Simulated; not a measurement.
# The I–V curve of a NbC/WS2/TaN junction, part 3 of 6

Wanted: I(V) for NbC/WS2/TaN. The lower electrode is NbC rock salt(111), the upper one TaN rock salt(111); the barrier is WS2 2H layers (two layers in the relaxed core). In the first transport cell, after relaxation, the nearest pair of electrode and barrier is C–S at 3.21 Å, at a slant, too long for a bond, at the lower face and Ta–S at 2.47 Å, along the normal, at the upper one. A gap without bonds adds to the barrier. All share a net of side 3.182 Å, which strains the lower electrode by +0.0 %, the upper one by +1.8 % and the barrier by +0.4 %, against typed lattice constants near PBE's. The first steps treat the bulk electrodes alone.

PBE+D3(BJ) DFT, plane waves, PAW files (the session's first sound run).

So far: The structure; The strained electrode, electrode NbC rock salt(111); The strained electrode, electrode TaN rock salt(111).

## 4. Relaxing the interfaces

System of this step: NbC/WS2/TaN. The cell holds 14 atoms: 2 Nb, 2 C, 4 S, 2 W, 2 Ta and 2 N. Its edges and angles: a = 3.182 Å, b = 3.182 Å, c = 38.816 Å, α = 90.0°, β = 90.0°, γ = 120.0°. Vacuum lies along c.

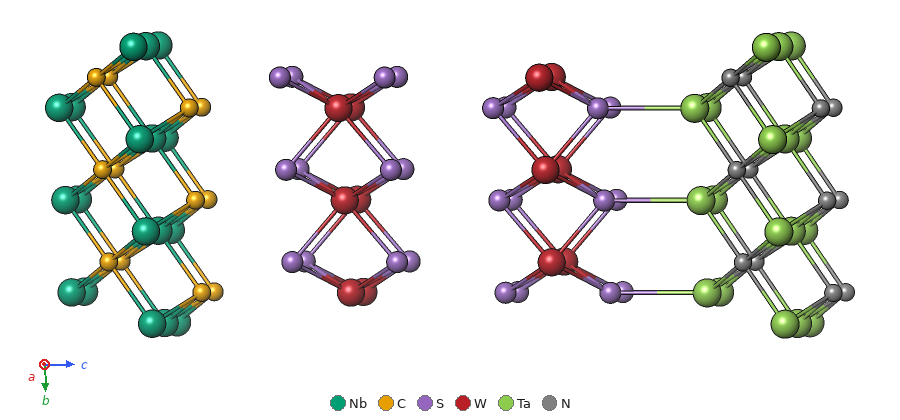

The cell of this step (niobium teal, carbon orange, sulfur purple, tungsten red, tantalum green, nitrogen grey). 2×3×1 cells are drawn. Some periodic images of atoms are drawn too.

The starting distances are typed guesses, too rough for a quantity that is exponential in distance. A short slab in vacuum serves: only the barrier and the layers next to it are taken over, and later cells can add or drop layers in the barrier's middle. The dipole correction removes the field that unlike faces would set up across the vacuum. Dispersion is added because the sheets are held by van der Waals forces.

File input.yaml:

```yaml
crystal:
  lattice:
    - [3.182, 0.0, 0.0]
    - [-1.591, 2.7556928348, 0.0]
    - [0.0, 0.0, 38.8164157699]
  atoms:
    - { symbol: Nb, position: [0.33333333, 0.66666667, 0.2060983695] }
    - { symbol: C, position: [0.66666667, 0.33333333, 0.2395644305] }
    - { symbol: Nb, position: [0.0, 0.0, 0.2730304915] }
    - { symbol: C, position: [0.33333333, 0.66666667, 0.3064965525] }
    - { symbol: S, position: [0.66666667, 0.33333333, 0.3812072114] }
    - { symbol: W, position: [0.33333333, 0.66666667, 0.4216540164] }
    - { symbol: S, position: [0.66666667, 0.33333333, 0.4621008214] }
    - { symbol: S, position: [0.33333333, 0.66666667, 0.5409334478] }
    - { symbol: W, position: [0.66666667, 0.33333333, 0.5813802528] }
    - { symbol: S, position: [0.33333333, 0.66666667, 0.6218270578] }
    - { symbol: Ta, position: [0.33333333, 0.66666667, 0.6965377167] }
    - { symbol: "N", position: [0.66666667, 0.33333333, 0.7289923547] }
    - { symbol: Ta, position: [0.0, 0.0, 0.7614469926] }
    - { symbol: "N", position: [0.33333333, 0.66666667, 0.7939016305] }
kpoints:
  mp_grid: { grid: [8, 8, 1] }
scf:
  occupations: { method: fermi_dirac, width: 0.1 }
  max_iter: 150
hamiltonian:
  xc: pbe
  dispersion: d3bj
efield:
  axis: 3
  dipole_correction: true
relax:
  f_tol: 0.04
  max_steps: 60
output:
  forces: true
```

Run with:

```sh
$ dft run input.yaml --threads 4 --pin off --max-ram 16384MiB --backend cpu --events-out ev --progress --plain --runs-dir out
```

Numbers of over 12 decimals in the logs are rounded to 6 here.

The program printed:

```text
[...]
Crystal: 14 atoms, lattice volume = 340.366 Å³
Basis set: ecut = 420 eV, 6717 PW (Γ), exchange–correlation on 48×48×540 points (8 copies of the dense FFT grid, shifted against one another)
Bands: 75, of which v1, the nominal top of the filled ones, is band 61 counted from 1 (60 counted from 0)
Symmetry: 6 space group operations
[...]
k-points: 10 of 64 (time reversal used)
[...]
SCF iter   1: F=—  HF=-54625.232438 eV  |F-HF|=—  |Δ(HF+E_count)|=         —  Δρ=1.03e-2  dr2=1.59e1  ethr=1.77e-3  p=-0.078 e·Å  D=-4.13e-2 V/Å  ΔV_dip=1.60 eV  dr2_dipole=2.17e1  V_vac-E_F(+/−)=6.68/5.09 eV  ⟨swp⟩=8.2  Hψ=3784  notcnv=0
efield: sawtooth ramp at fractional position 0.9500 (placed from the atoms, in the widest stretch of the axis that holds none; the zero of the levels goes with the place), width 0.1000; the density the first Hamiltonian is built on has a dipole p = -0.078 e·Å; the dipole correction subtracts the counter field D = -4.13e-2 V/Å, which shifts the + side's vacuum level by +1.60 eV against the − side's; the planar-averaged density in the ramp window peaks in size at 1.1e-4 e/Å³
[...]
SCF iter   2: F=—  HF=-54625.414529 eV  |F-HF|=—  |Δ(HF+E_count)|=   1.82e-1  Δρ=1.75e-2  dr2=8.38e0  ethr=1.77e-3  p=-0.202 e·Å  D=-1.07e-1 V/Å  ΔV_dip=4.16 eV  dr2_dipole=9.16e0  V_vac-E_F(+/−)=8.64/4.48 eV  ⟨swp⟩=3.6  Hψ=1375  notcnv=0
[...]
SCF iter  10: F=-54625.016588 eV  HF=-54625.016599 eV  |F-HF|=1.11e-5  |Δ(HF+E_count)|=   2.08e-7  Δρ=3.31e-5  dr2=1.97e-5  ethr=3.28e-8  p=-0.153 e·Å  D=-8.11e-2 V/Å  ΔV_dip=3.15 eV  dr2_dipole=2.16e-6  V_vac-E_F(+/−)=7.63/4.48 eV  ⟨swp⟩=5.0  Hψ=2614  notcnv=0
WARN: efield: at this solve's end the planar-averaged density reaches 1.78e-5 e/Å³ inside the ramp window [0.9242, 0.0758] (bound 1e-5 e/Å³); by the running means of the window's planes the mean density over a ramp is at most 1.70e-5 e/Å³, which is held to the bound (the quickstart, § The vacuum guard, A window that rings); the window's nearer edge stands 5.06 Å from this solve's nearest atom along the axis. Its work [...]
SCF 1 converged in 10 iterations: F = -54625.016588 eV  dr2 = 1.97e-5
[...]
relax step   1: F+E_penalty+E_count = -54625.01658758 eV  Δ(F+E_penalty+E_count) = +0.000e0 eV  max|allowed force component| = 4.674e0 eV/Å  Δτ_max = 0.0000 Å  (10 SCF iters, dr2 threshold 4.00e-5 eV, accepted)
[...]
SCF iter   1: F=—  HF=-54626.878526 eV  |F-HF|=—  |Δ(HF+E_count)|=         —  Δρ=1.58e-2  dr2=3.87e0  ethr=3.10e-3  p=-0.153 e·Å  D=-8.11e-2 V/Å  ΔV_dip=3.15 eV  dr2_dipole=6.04e-1  V_vac-E_F(+/−)=7.64/4.49 eV  ⟨swp⟩=6.5  Hψ=2028  notcnv=0  defer=1
efield: sawtooth ramp at fractional position 0.9500 (handed on by an earlier solve), width 0.1000; the density the first Hamiltonian is built on has a dipole p = -0.153 e·Å; the dipole correction subtracts the counter field D = -8.11e-2 V/Å, which shifts the + side's vacuum level by +3.15 eV against the − side's; the planar-averaged density in the ramp window peaks in size at 1.0e-5 e/Å³
[...]
SCF iter   2: F=—  HF=-54627.078441 eV  |F-HF|=—  |Δ(HF+E_count)|=   2.00e-1  Δρ=1.95e-2  dr2=1.13e1  ethr=3.10e-3  p=0.000 e·Å  D=1.77e-4 V/Å  ΔV_dip=-0.01 eV  dr2_dipole=1.10e1  V_vac-E_F(+/−)=4.52/4.52 eV  ⟨swp⟩=3.8  Hψ=1470  notcnv=0  defer=1  recentre
[...]
SCF iter   8: F=-54626.566679 eV  HF=-54626.566777 eV  |F-HF|=9.77e-5  |Δ(HF+E_count)|=   1.48e-5  Δρ=5.29e-5  dr2=6.12e-5  ethr=8.20e-8  p=-0.080 e·Å  D=-4.24e-2 V/Å  ΔV_dip=1.64 eV  dr2_dipole=5.39e-5  V_vac-E_F(+/−)=6.08/4.44 eV  ⟨swp⟩=3.6  Hψ=2975  notcnv=0
[...]
SCF 2 converged in 8 iterations: F = -54626.566679 eV  dr2 = 6.12e-5
relax step   2: F+E_penalty+E_count = -54626.56667950 eV  Δ(F+E_penalty+E_count) = -1.550e0 eV  max|allowed force component| = 1.550e0 eV/Å  Δτ_max = 0.1923 Å  (8 SCF iters, dr2 threshold 1.00e-4 eV, accepted)
[...]
SCF iter   1: F=—  HF=-54627.229226 eV  |F-HF|=—  |Δ(HF+E_count)|=         —  Δρ=1.38e-2  dr2=2.93e0  ethr=2.40e-3  p=-0.080 e·Å  D=-4.24e-2 V/Å  ΔV_dip=1.64 eV  dr2_dipole=1.54e0  V_vac-E_F(+/−)=6.11/4.46 eV  ⟨swp⟩=1.0  Hψ=3155  notcnv=0
efield: sawtooth ramp at fractional position 0.9475 (placed anew in the vacuum of the place that an earlier solve handed on: the zero of the levels moves with the ramp), width 0.1000; the density the first Hamiltonian is built on has a dipole p = -0.080 e·Å; the dipole correction subtracts the counter field D = -4.24e-2 V/Å, which shifts the + side's vacuum level by +1.64 eV against the − side's; the planar-averaged density in the ramp window peaks in size at 1.1e-5 e/Å³
[...]
SCF iter   2: F=—  HF=-54627.202573 eV  |F-HF|=—  |Δ(HF+E_count)|=   2.67e-2  Δρ=7.57e-3  dr2=1.38e0  ethr=2.40e-3  p=-0.012 e·Å  D=-6.53e-3 V/Å  ΔV_dip=0.25 eV  dr2_dipole=2.42e-2  V_vac-E_F(+/−)=4.60/4.35 eV  ⟨swp⟩=3.3  Hψ=1316  notcnv=0
[...]
SCF iter   7: F=-54627.061691 eV  HF=-54627.061741 eV  |F-HF|=4.93e-5  |Δ(HF+E_count)|=   3.44e-5  Δρ=9.42e-5  dr2=8.08e-5  ethr=8.20e-8  p=-0.059 e·Å  D=-3.14e-2 V/Å  ΔV_dip=1.22 eV  dr2_dipole=1.97e-6  V_vac-E_F(+/−)=5.60/4.39 eV  ⟨swp⟩=4.5  Hψ=3314  notcnv=0
SCF 3 converged in 7 iterations: F = -54627.061691 eV  dr2 = 8.08e-5
relax step   3: F+E_penalty+E_count = -54627.06169143 eV  Δ(F+E_penalty+E_count) = -4.950e-1 eV  max|allowed force component| = 5.208e-1 eV/Å  Δτ_max = 0.1944 Å  (7 SCF iters, dr2 threshold 1.00e-4 eV, accepted)
[...]
relax step   4: F+E_penalty+E_count = -54627.14246597 eV  Δ(F+E_penalty+E_count) = -8.077e-2 eV  max|allowed force component| = 3.488e-1 eV/Å  Δτ_max = 0.1901 Å  (8 SCF iters, dr2 threshold 2.98e-5 eV, accepted)
[...]
relax step   5: F+E_penalty+E_count = -54627.17665289 eV  Δ(F+E_penalty+E_count) = -3.419e-2 eV  max|allowed force component| = 3.422e-1 eV/Å  Δτ_max = 0.1920 Å  (8 SCF iters, dr2 threshold 1.37e-5 eV, accepted)
[...]
relax step   6: F+E_penalty+E_count = -54627.20687231 eV  Δ(F+E_penalty+E_count) = -3.022e-2 eV  max|allowed force component| = 8.987e-2 eV/Å  Δτ_max = 0.1944 Å  (8 SCF iters, dr2 threshold 5.25e-5 eV, accepted)
[...]
relax step   7: F+E_penalty+E_count = -54627.20975394 eV  Δ(F+E_penalty+E_count) = -2.882e-3 eV  max|allowed force component| = 4.781e-2 eV/Å  Δτ_max = 0.0791 Å  (11 SCF iters, accepted)
[...]
relax step   8: F+E_penalty+E_count = -54627.20913871 eV  Δ(F+E_penalty+E_count) = +6.152e-4 eV  max|allowed force component| = 4.868e-2 eV/Å  Δτ_max = 0.0480 Å  (8 SCF iters, rejected (line search))
SCF iter   1: F=—  HF=-54627.212004 eV  |F-HF|=—  |Δ(HF+E_count)|=         —  Δρ=1.75e-3  dr2=1.75e-2  ethr=4.95e-5  p=-0.071 e·Å  D=-3.75e-2 V/Å  ΔV_dip=1.45 eV  dr2_dipole=9.71e-3  V_vac-E_F(+/−)=5.85/4.40 eV  ⟨swp⟩=3.3  Hψ=1759  notcnv=0  defer=1
[...]
SCF iter   8: F=-54627.210441 eV  HF=-54627.210441 eV  |F-HF|=1.92e-8  |Δ(HF+E_count)|=   5.72e-8  Δρ=3.58e-6  dr2=9.64e-8  ethr=8.20e-11  p=-0.070 e·Å  D=-3.72e-2 V/Å  ΔV_dip=1.44 eV  dr2_dipole=3.61e-9  V_vac-E_F(+/−)=5.83/4.39 eV  ⟨swp⟩=4.5  Hψ=3446  notcnv=0
SCF 9 converged in 8 iterations: F = -54627.210441 eV  dr2 = 9.64e-8
relax step   9: F+E_penalty+E_count = -54627.21044055 eV  Δ(F+E_penalty+E_count) = -6.866e-4 eV  max|allowed force component| = 1.196e-2 eV/Å  Δτ_max = 0.0158 Å  (8 SCF iters, accepted)
SCF converged after 8 iterations
Free energy (F): -54627.210441 eV
[...]
Internal energy: -54627.063402 eV  (E = F + TS)
E sigma→0 (E₀):  -54627.136921 eV
Entropy (-TS):   -0.147039 eV (-10.503 meV/atom)
Fermi energy:    6.491796 eV
Dipole field:    D = -0.037131 V/Å  (p = -0.069842 e·Å, saw-weighted, corrected)
Work function:   Φ+ = 5.8341 eV   Φ− = 4.3928 eV
Levels:          The Fermi level and band energies are counted from a zero that moves with the ramp; work functions are not
[...]
--- Forces (eV/Å), atoms counted from 1 ---
  atom   1  Nb     0.00000000    -0.00000000     0.00189228
  atom   2  C      0.00000000     0.00000000    -0.00303887
  atom   3  Nb     0.00000000    -0.00000000     0.01035637
  atom   4  C      0.00000000    -0.00000000    -0.01196619
  atom   5  S      0.00000000     0.00000000     0.00161866
  atom   6  W      0.00000000     0.00000000    -0.00659316
  atom   7  S      0.00000000    -0.00000000     0.00149873
  atom   8  S      0.00000000     0.00000000     0.00079341
  atom   9  W      0.00000000     0.00000000     0.00063165
  atom  10  S     -0.00000000     0.00000000     0.00168393
  atom  11  Ta    -0.00000000    -0.00000000    -0.00380720
  atom  12  N      0.00000000     0.00000000     0.00741281
  atom  13  Ta    -0.00000000    -0.00000000    -0.00431478
  atom  14  N      0.00000000    -0.00000000     0.00372237
  max |Σ_I F_I| component: 1.10e-4 eV/Å
--- Relaxed structure (9 steps of the walk, 8 accepted, 0 SCFs on fresh bases) ---
  F+E_penalty+E_count = -54627.21044055 eV   max|allowed force component| = 1.196e-2 eV/Å
  atoms:
    - { symbol: Nb, position: [0.333333, 0.666667, 0.225348] }
    - { symbol: C, position: [0.666667, 0.333333, 0.251141] }
    - { symbol: Nb, position: [-2.3262276632039187e-17, -1.5860329011842998e-17, 0.291182] }
    - { symbol: C, position: [0.333333, 0.666667, 0.316008] }
    - { symbol: S, position: [0.666667, 0.333333, 0.383933] }
    - { symbol: W, position: [0.333333, 0.666667, 0.424314] }
    - { symbol: S, position: [0.666667, 0.333333, 0.464516] }
    - { symbol: S, position: [0.333333, 0.666667, 0.538543] }
    - { symbol: W, position: [0.666667, 0.333333, 0.578711] }
    - { symbol: S, position: [0.333333, 0.666667, 0.619775] }
    - { symbol: Ta, position: [0.333333, 0.666667, 0.683470] }
    - { symbol: N, position: [0.666667, 0.333333, 0.715713] }
    - { symbol: Ta, position: [-5.0087673547621726e-17, -1.586032901184358e-17, 0.749888] }
    - { symbol: N, position: [0.333333, 0.666667, 0.772631] }
```

Run time: 60 s. Hardware: 4 threads of Arm Neoverse V1, shared host; peak memory 1 GiB.

Step by step:

```csv
step,energy less that of the first step (eV),largest force component (eV/Å)
1,0.0000,4.6739
2,-1.5501,1.5498
3,-2.0451,0.5208
4,-2.1259,0.3488
5,-2.1601,0.3422
6,-2.1903,0.0899
7,-2.1932,0.0478
8,-2.1926,0.0487
9,-2.1939,0.0120
```

Relaxation step 8 was tried and not accepted.

The run keeps the 6 symmetry operations that it works with, so distortions that break them were not tested.

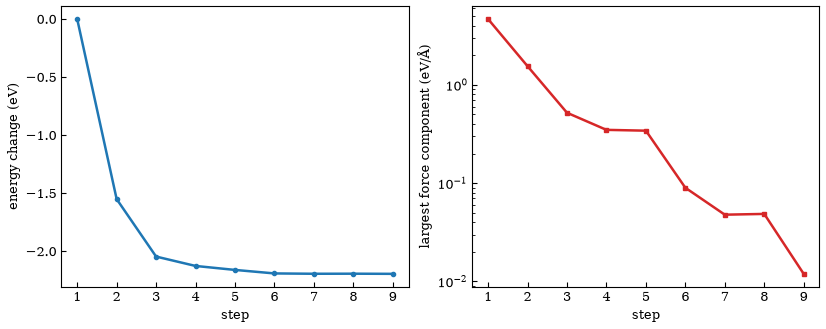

Energy and largest force along the relaxation.

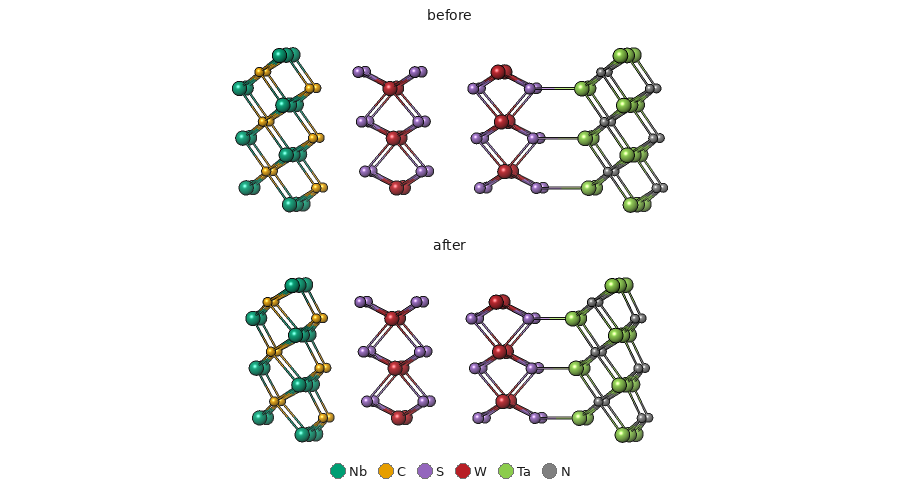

Before and after, at one scale.

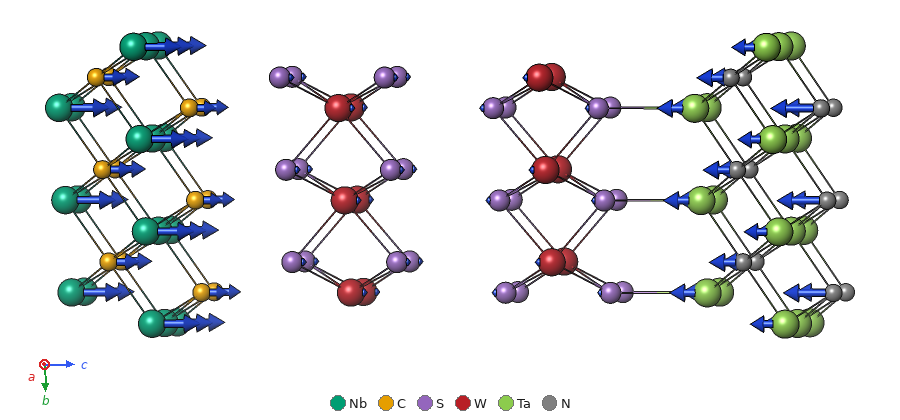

Displacements in the relaxation, exaggerated; the longest in the cell stands for 0.83 Å. 2×3×1 cells are drawn. Some periodic images of atoms are drawn too.

The atoms that moved most (Å):

```csv
atom,dx,dy,dz,length
N14,0.000,0.000,-0.826,0.826
Nb1,0.000,0.000,0.747,0.747
Nb3,0.000,0.000,0.705,0.705
N12,0.000,0.000,-0.515,0.515
Ta11,0.000,0.000,-0.507,0.507
C2,0.000,0.000,0.449,0.449
Ta13,0.000,0.000,-0.449,0.449
C4,0.000,0.000,0.369,0.369
```

This step gave:

- free energy: -54627.2104 eV
- Fermi energy: 6.492 eV

The largest force component on a free atom ends at 0.012 eV/Å. At one or more of this run's solves the program warned of density in the dipole ramp over its bound, where dipole, forces and levels can be off.

(Part 3 of 6 ends here.)

[Logs are printed without paths, hosts, clocks, repeated set-up lines and the standing remarks that a program may print on its own settings, such as how far it seeks lower states.]

[Hosts, paths, dates, database ids (printed as entryN), source tags and the programs' standing remarks are cut or masked in the printed files.]
